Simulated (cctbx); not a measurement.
# Bonding in the diffraction of NbIr₃

NbIr₃ (space group Pm3̄m, No. 221), with a = 3.917 Å. Static structure factors of the conventional cell, from a density by PBE in GPAW (a 450 eV cutoff and 6 × 6 × 6 k-points), are set against those of free spherical atoms at the same places. The geometry is the one relaxed with PBE. The right panel gives the relative changes of the structure factors for X-rays and for electrons, without the weakest reflections.

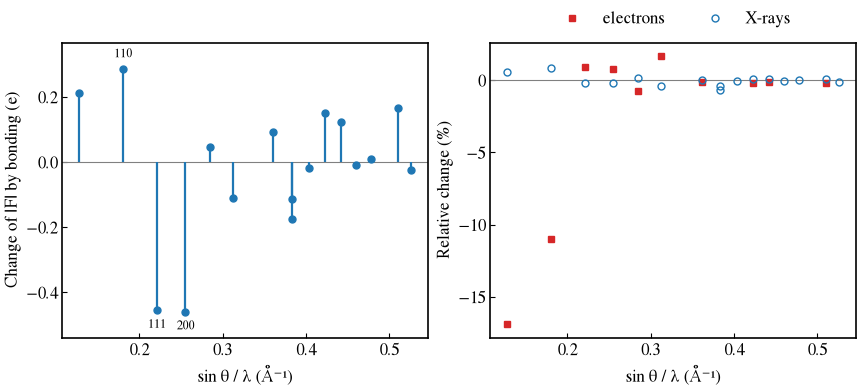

Among the reflections shown the largest change is on 200: |F| goes from 212.37 to 211.91 e, a change of −0.2 %. Past 0.36 Å⁻¹ no reflection shown changes by more than 0.18 e. Bonding rearranges the outer electrons, which are spread out and therefore scatter to small angles alone. Electrons feel the nuclei and the electrons together, and at low angles the two nearly cancel, so the same change of density weighs more: for electrons the structure factor of 100 changes by −16.9 %, for X-rays by 0.6 %.

| reflection | d (Å) | free atoms (e) | crystal (e) | change (e) |
| --- | --- | --- | --- | --- |
| 100 | 3.917 | 34.75 | 34.96 | 0.212 |
| 110 | 2.770 | 33.39 | 33.68 | 0.287 |
| 111 | 2.262 | 221.70 | 221.25 | −0.454 |
| 200 | 1.959 | 212.37 | 211.91 | −0.459 |
| 210 | 1.752 | 30.41 | 30.45 | 0.045 |
| 211 | 1.599 | 29.63 | 29.52 | −0.111 |
| 220 | 1.385 | 186.34 | 186.44 | 0.091 |
| 221 | 1.306 | 27.62 | 27.44 | −0.176 |

The run says nothing on whether this crystal structure is the stable one.

Unless a measurement is named, the values are calculated.

Wall times in the study that this comes from, which may hold more runs than are used here (NbIr3), on shared hosts:

| program | run | level | atoms | k-mesh | cutoff | hardware | wall time |
| --- | --- | --- | --- | --- | --- | --- | --- |
| GPAW | SCF and density | PBE | 4 | 6×6×6 | 450 eV | 4 MPI ranks of Arm Neoverse N1 | 18 s |
| cctbx | structure factors | – | – | – | – | 1 thread of Arm Neoverse N1 | 0.43 s |

Each time is that of one step. Some steps read the files of earlier runs, which need not all be listed here.
